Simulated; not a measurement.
Geometry relaxation, with input and output: CH$_{8}$FMgNO (part 1 of 2)

- system: CH$_{8}$FMgNO
- method: RKS BLYP-D4/def2-SVP

The input holds or restrains some coordinates. It belongs to a series of runs on one base structure; here: pulled along the bonds that form and break, towards end B.

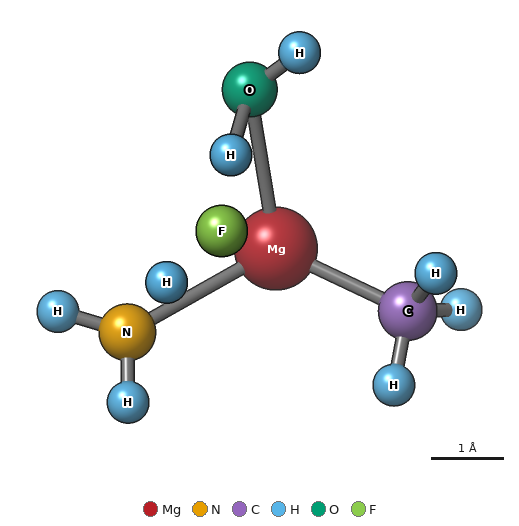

Fig. 1: The input geometry (ball-and-stick view, seen at a tilt). Sticks mark near contacts. Bond lengths as drawn: C–H 1.08 to 1.09 Å, C–Mg 2.07 Å, H–N 1.01 Å, H–O 0.96 to 1.27 Å, Mg–N 2.48 Å and Mg–O 2.42 Å.

**Key numbers**

- outcome: converged under the restraints of the input
- total energy: −12858.0226 eV
- mean-field energy: −12857.7087 eV
- largest force (length of the vector) at the end, held atoms and coordinates included: 1.783 eV/Å
- hardware: 2 threads of INTEL XEON PLATINUM @ 2.30GHz (Emerald Rapids), 24 GiB of memory available, shared host
- wall time: 18 s (CPU time 35 s)
- peak memory: 0.2 GiB

**The input**
```yaml
crystal:
  periodic: [false, false, false]
  atoms:
    - { symbol: Mg, position_ang: [-0.9408, -0.2549, 0.0005] }
    - { symbol: "N", position_ang: [0.6336, -1.5507, 1.4047] }
    - { symbol: C, position_ang: [-0.6434, -0.2055, -2.0524] }
    - { symbol: H, position_ang: [0.2308, 1.4293, 0.9579] }
    - { symbol: O, position_ang: [-0.9392, 1.8847, 1.1261] }
    - { symbol: H, position_ang: [1.1116, -0.346, 1.1011] }
    - { symbol: F, position_ang: [1.1897, 0.7699, 0.6294] }
    - { symbol: H, position_ang: [0.677, -1.6483, 2.4108] }
    - { symbol: H, position_ang: [1.2637, -2.2324, 1.0005] }
    - { symbol: H, position_ang: [-0.175, 0.7503, -2.2713] }
    - { symbol: H, position_ang: [0.0579, -0.9984, -2.2918] }
    - { symbol: H, position_ang: [-1.5255, -0.3166, -2.6733] }
    - { symbol: H, position_ang: [-0.9405, 2.7186, 0.6577] }
basis:
  gaussian: { orbitals: def2-SVP }
hamiltonian:
  xc: blyp
  dispersion: d4
relax:
  f_tol: 0.15
  max_steps: 25
  restrain:
    - { distance: [0, 4], at: 2.07, k: 30.0 }
    - { distance: [3, 6], at: 0.88, k: 30.0 }
    - { distance: [5, 1], at: 1.02, k: 30.0 }
    - { distance: [0, 1], at: 3.42, k: 30.0 }
    - { distance: [3, 4], at: 2.27, k: 30.0 }
    - { distance: [5, 6], at: 2.18, k: 30.0 }
```

Launched with:
```bash
dft run input.yaml --threads 2 --pin off --max-ram 3072MiB --backend cpu --events-out ev --progress --plain --runs-dir out
```

**The program's output**
```
The last accepted step is kept in [file] (removed where the run ends without a failure and the disk answers)
Engine: dft, x86_64-unknown-linux-gnu
Functional definition: BLYP
  parameter beta = 0.0042
  parameter a = 0.04918
  parameter b = 0.132
  parameter c = 0.2533
  parameter d = 0.349
  exchange = b88_x(beta = beta)
  correlation = lyp_c(a = a, b = b, c = c, d = d)
1264 factors; their error is unknown
mean field evaluation 1: about -12833.1545 eV, gradient 1.0e2 eV
mean field evaluation 2: about -12740.9600 eV, gradient 2.0e2 eV
mean field evaluation 4: about -12855.7106 eV, gradient 2.8e1 eV
mean field evaluation 8: about -12857.1595 eV, gradient 1.4e-1 eV
mean field evaluation 16: about -12857.0980 eV, gradient 4.0e-4 eV
mean field -12857.09801528 eV, -472.4896372075 hartree, gradient 1.7e-5 eV, S^2 0.000000; 0 other end points of the search recorded, 0 dependent functions left out
the calculation of the forces begins
reference -12857.09840902 eV, -472.4896516773 hartree; 25, 25 occupied and 89, 89 virtual orbitals, 1264 factors
relax step   1: F+E_penalty+E_count = -12857.47132111 eV  Δ(F+E_penalty+E_count) = +0.000e0 eV  max|allowed force component| = 3.285e0 eV/Å  E_restraint = 47.35854313 eV  max|allowed force component, restraints' pulls added| = 3.810e1 eV/Å  Δτ_max = 0.0000 Å  (29 SCF iters, accepted)
  distance Mg 0 - O 4 = 2.4176 Å
  distance H 3 - F 6 = 1.2092 Å
  distance H 5 - N 1 = 1.3311 Å
  distance Mg 0 - N 1 = 2.4758 Å
  distance H 3 - O 4 = 1.2667 Å
  distance H 5 - F 6 = 1.2140 Å
these checks for a lower state are left out or cut short: starts, cluster_reference, orbital_swaps, neighbouring_geometries, increment
1264 factors; their error is unknown
mean field -12857.09052357 eV, -472.4893618922 hartree, gradient 1.2e-5 eV, S^2 0.000000; 0 other end points of the search recorded, 0 dependent functions left out
[... from here on the field's lines of each further geometry are left out, up to the last ...]
relax step   2: F+E_penalty+E_count = -12857.45599857 eV  Δ(F+E_penalty+E_count) = +1.532e-2 eV  max|allowed force component| = 4.861e0 eV/Å  E_restraint = 23.44897227 eV  max|allowed force component, restraints' pulls added| = 2.642e1 eV/Å  Δτ_max = 0.1979 Å  (36 SCF iters, accepted)
relax step   3: F+E_penalty+E_count = -12857.15858909 eV  Δ(F+E_penalty+E_count) = +2.974e-1 eV  max|allowed force component| = 4.870e0 eV/Å  E_restraint = 7.11425380 eV  max|allowed force component, restraints' pulls added| = 1.127e1 eV/Å  Δτ_max = 0.1914 Å  (37 SCF iters, accepted)
relax step   4: F+E_penalty+E_count = -12857.15416466 eV  Δ(F+E_penalty+E_count) = +4.424e-3 eV  max|allowed force component| = 2.440e0 eV/Å  E_restraint = 0.69156428 eV  max|allowed force component, restraints' pulls added| = 3.226e0 eV/Å  Δτ_max = 0.1954 Å  (36 SCF iters, accepted)
relax step   5: F+E_penalty+E_count = -12857.37079257 eV  Δ(F+E_penalty+E_count) = -2.166e-1 eV  max|allowed force component| = 1.433e0 eV/Å  E_restraint = 0.15374932 eV  max|allowed force component, restraints' pulls added| = 2.699e0 eV/Å  Δτ_max = 0.1944 Å  (37 SCF iters, accepted)
relax step   6: F+E_penalty+E_count = -12857.60618846 eV  Δ(F+E_penalty+E_count) = -2.354e-1 eV  max|allowed force component| = 1.425e0 eV/Å  E_restraint = 0.11537273 eV  max|allowed force component, restraints' pulls added| = 1.867e0 eV/Å  Δτ_max = 0.2000 Å  (29 SCF iters, accepted)
relax step   7: F+E_penalty+E_count = -12857.75585857 eV  Δ(F+E_penalty+E_count) = -1.497e-1 eV  max|allowed force component| = 1.487e0 eV/Å  E_restraint = 0.08744422 eV  max|allowed force component, restraints' pulls added| = 9.543e-1 eV/Å  Δτ_max = 0.2000 Å  (29 SCF iters, accepted)
relax step   8: F+E_penalty+E_count = -12857.89693492 eV  Δ(F+E_penalty+E_count) = -1.411e-1 eV  max|allowed force component| = 1.384e0 eV/Å  E_restraint = 0.08187900 eV  max|allowed force component, restraints' pulls added| = 6.583e-1 eV/Å  Δτ_max = 0.2000 Å  (29 SCF iters, accepted)
relax step   9: F+E_penalty+E_count = -12857.97297147 eV  Δ(F+E_penalty+E_count) = -7.604e-2 eV  max|allowed force component| = 1.294e0 eV/Å  E_restraint = 0.08298334 eV  max|allowed force component, restraints' pulls added| = 4.011e-1 eV/Å  Δτ_max = 0.2000 Å  (30 SCF iters, accepted)
relax step  10: F+E_penalty+E_count = -12857.99924117 eV  Δ(F+E_penalty+E_count) = -2.627e-2 eV  max|allowed force component| = 1.446e0 eV/Å  E_restraint = 0.07929907 eV  max|allowed force component, restraints' pulls added| = 1.478e-1 eV/Å  Δτ_max = 0.1068 Å  (31 SCF iters, accepted)
relax step  11: F+E_penalty+E_count = -12857.99011366 eV  Δ(F+E_penalty+E_count) = +9.128e-3 eV  max|allowed force component| = 1.424e0 eV/Å  E_restraint = 0.08955048 eV  max|allowed force component, restraints' pulls added| = 1.289e0 eV/Å  Δτ_max = 0.1944 Å  (35 SCF iters, rejected (line search))
relax step  12: F+E_penalty+E_count = -12858.01285498 eV  Δ(F+E_penalty+E_count) = -1.361e-2 eV  max|allowed force component| = 1.420e0 eV/Å  E_restraint = 0.08466420 eV  max|allowed force component, restraints' pulls added| = 3.906e-1 eV/Å  Δτ_max = 0.0946 Å  (30 SCF iters, accepted)
the calculation of the forces begins
reference -12857.70869773 eV, -472.5120793735 hartree; 25, 25 occupied and 89, 89 virtual orbitals, 1264 factors
relax step  13: F+E_penalty+E_count = -12858.02212790 eV  Δ(F+E_penalty+E_count) = -9.273e-3 eV  max|allowed force component| = 1.416e0 eV/Å  E_restraint = 0.08589126 eV  max|allowed force component, restraints' pulls added| = 6.005e-2 eV/Å  Δτ_max = 0.1000 Å  (30 SCF iters, accepted)
```

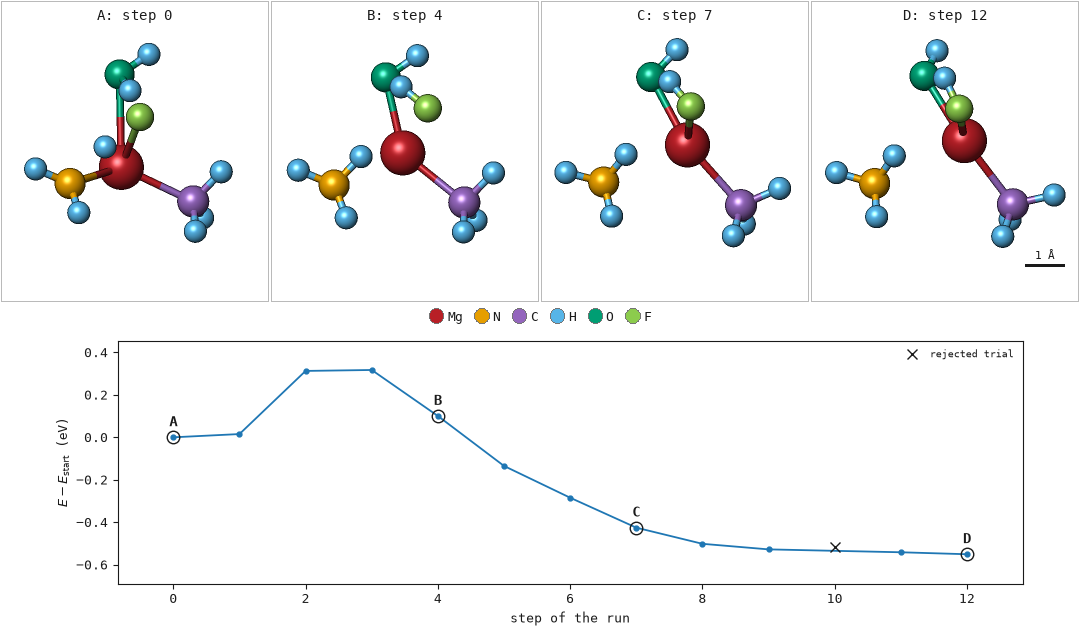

Fig. 2: Frames of the restrained relaxation (ball-and-stick view, seen at a tilt) above the curves, on which the letters mark them (the first geometry is step 0 here and step 1 in the log).

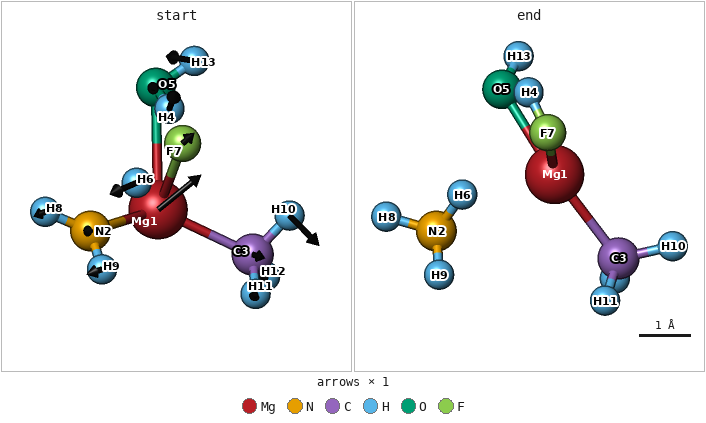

Fig. 3: Before (left) and after (right) the restrained relaxation, at one scale (ball-and-stick view, seen at a tilt). The black arrows give the displacements, at true length. Mg1 moves most after the best rigid fit: 1.11 Å. Largest moves by element: Mg 1.11 Å, H 0.89 Å, F 0.33 Å, O 0.31 Å, C 0.29 Å, N 0.24 Å. Among the contacts that change: H4–O5 1.267 → 2.251 Å, Mg1–N2 2.476 → 3.406 Å, Mg1–O5 2.418 → 2.019 Å, N2–H6 1.331 → 1.026 Å. New bonds form: H4–F7 (1.21 → 0.93 Å), N2–H6 (1.33 → 1.03 Å). Among the angles that change: C3–Mg1–O5 116.1° → 159.0°, O5–Mg1–F7 60.6° → 81.4°, C3–Mg1–F7 96.9° → 117.6°. After 12 geometry steps the energy has fallen by 0.551 eV. Largest force component: 3.3 eV/Å at the start, 1.4 eV/Å at the end. The line search rejected the trial step at point 10 (counted from 0) and went back. (Atoms are counted from 1 in the order of the input.)

```
  distance Mg 0 - O 4 = 2.0195 Å
  distance H 3 - F 6 = 0.9308 Å
  distance H 5 - N 1 = 1.0260 Å
  distance Mg 0 - N 1 = 3.4065 Å
  distance H 3 - O 4 = 2.2514 Å
  distance H 5 - F 6 = 2.1857 Å
1264 factors; their error is unknown
mean field -12857.70826605 eV, -472.5120635097 hartree, gradient 1.8e-5 eV, S^2 0.000000; 1 other end points of the search recorded, 0 dependent functions left out
the calculation of the forces begins
reference -12857.70869773 eV, -472.5120793735 hartree; 25, 25 occupied and 89, 89 virtual orbitals, 1264 factors
Total energy: -12858.02255957 eV, -472.5236135836 hartree
Atom 0 at    -0.657383     0.723423    -0.409510 Å, force    -0.287660     0.535207     1.416306 eV/Å
Atom 1 at     0.797912    -1.644803     1.559633 Å, force    -0.295093     0.131107    -0.226211 eV/Å
Atom 2 at    -0.689160    -0.141368    -2.328065 Å, force     0.007320     0.005200     0.014795 eV/Å
Atom 3 at     0.985878     1.644631     1.171842 Å, force    -1.095811     0.978762     1.009446 eV/Å
Atom 4 at    -1.258234     1.825511     1.172475 Å, force     0.986748    -0.821725    -1.201522 eV/Å
Atom 5 at     1.469149    -0.868890     1.568546 Å, force     0.125835    -0.014149     0.085754 eV/Å
Atom 6 at     1.341761     1.057332     0.543571 Å, force     0.552180    -0.773321    -1.097677 eV/Å
Atom 7 at     0.534475    -1.822573     2.538659 Å, force     0.007915     0.004424    -0.013417 eV/Å
Atom 8 at     1.313257    -2.475000     1.236224 Å, force    -0.012634     0.005149     0.007746 eV/Å
Atom 9 at    -0.217783     0.509803    -3.096188 Å, force    -0.000061     0.003911    -0.002944 eV/Å
Atom 10 at    -0.136920    -1.106367    -2.337479 Å, force    -0.001444     0.006328     0.004162 eV/Å
Atom 11 at    -1.722962    -0.354842    -2.675450 Å, force    -0.000743    -0.000846    -0.002950 eV/Å
Atom 12 at    -1.760090     2.653143     1.055642 Å, force     0.013450    -0.060047     0.006513 eV/Å
Dipole moment:     0.502706    -0.003379     0.408762 e Å
```

**Trajectory as extended XYZ (Å, eV, eV/Å), 13 frames, from step=1 to step=13**
```
13
Properties=species:S:1:pos:R:3:forces:R:3 step=1 energy=-12857.47132
Mg   -0.9408   -0.2549    0.0005    1.0066   0.5500   1.1219
N     0.6336   -1.5507    1.4047   -0.4922   3.2847  -1.4572
C    -0.6434   -0.2055   -2.0524   -0.5275  -0.1738   0.5698
H     0.2308    1.4293    0.9579   -2.0268   1.4526   0.4859
O    -0.9392    1.8847    1.1261    1.8858  -3.0050   0.0052
H     1.1116   -0.3460    1.1011   -0.5967  -3.0138   1.0610
F     1.1897    0.7699    0.6294    0.3951   0.8251  -0.5594
H     0.6770   -1.6483    2.4108   -0.0861  -0.1374   0.6964
H     1.2637   -2.2324    1.0005    0.2797  -0.5508  -0.3257
H    -0.1750    0.7503   -2.2713    0.3102   0.7035  -0.1196
H     0.0579   -0.9984   -2.2918    0.5362  -0.6147  -0.2508
H    -1.5255   -0.3166   -2.6733   -0.5904  -0.0889  -0.5553
H    -0.9405    2.7186    0.6577   -0.0938   0.7684  -0.6723
```
